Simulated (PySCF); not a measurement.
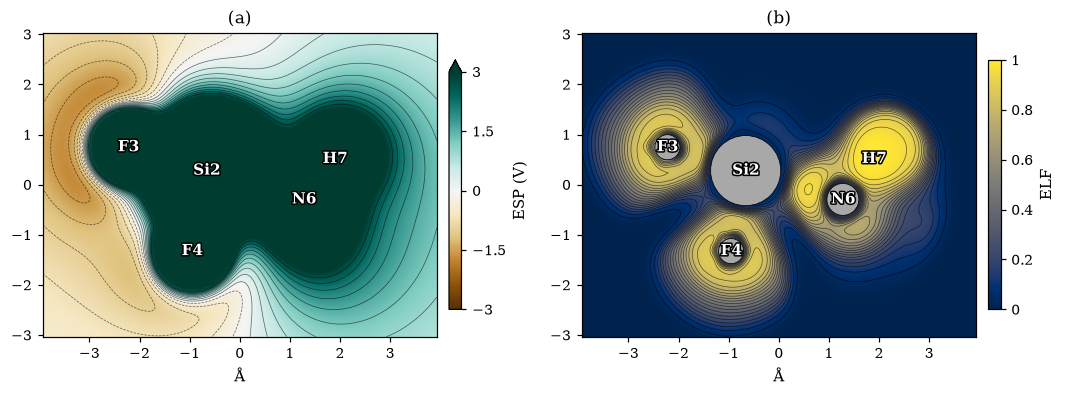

*F4H3NSi. (a) electrostatic potential; (b) ELF on the plane of atoms F3, Si2 and F4. Grey discs cover the atomic cores in the ELF map.*

Geometry: PBE0-D3(BJ)/def2-SVPD.

Level of theory: wB97M-D3(BJ)/def2-SVPD, SCF density, gas phase (PySCF 2.14.0).

```xyz
9

F    -1.7293   -0.5958    0.0655
Si   -0.5441    0.5252    0.1056
F     0.6870   -0.5087   -0.1609
F    -0.2909    1.4527   -1.2123
F    -0.0156    1.0661    1.5509
N    -2.0743    1.8039    0.4396
H    -2.6270    1.5030    1.2401
H    -1.7253    2.7415    0.6293
H    -2.6890    1.8513   -0.3706
```

Q: Read the bonding off the picture.

A: The plane passes through Si, F, N and H nuclei. Si–F (1.63 Å): the ELF peaks at about 0.85 in the valence shell of F, 0.6 Å from its nucleus, and is about 0.55 at the midpoint. Si–N (2.02 Å): the ELF peaks at about 0.95 between the atoms (a polar covalent bond). N–H (1.02 Å): the ELF climbs to about 1 towards the hydrogen, as it does in any bond to H; a covalent bond by its length. The ELF also peaks beside F4 and F3, away from the bonds: lone-pair regions. Outside the dense part of the molecule the potential is most negative (−1.7 V) near F3.

The PySCF run behind this (9 atoms in its input) took 40 s on one thread of Arm Neoverse V1, with a peak memory of 0.77 GiB. The host was shared with other jobs, which can slow a run.
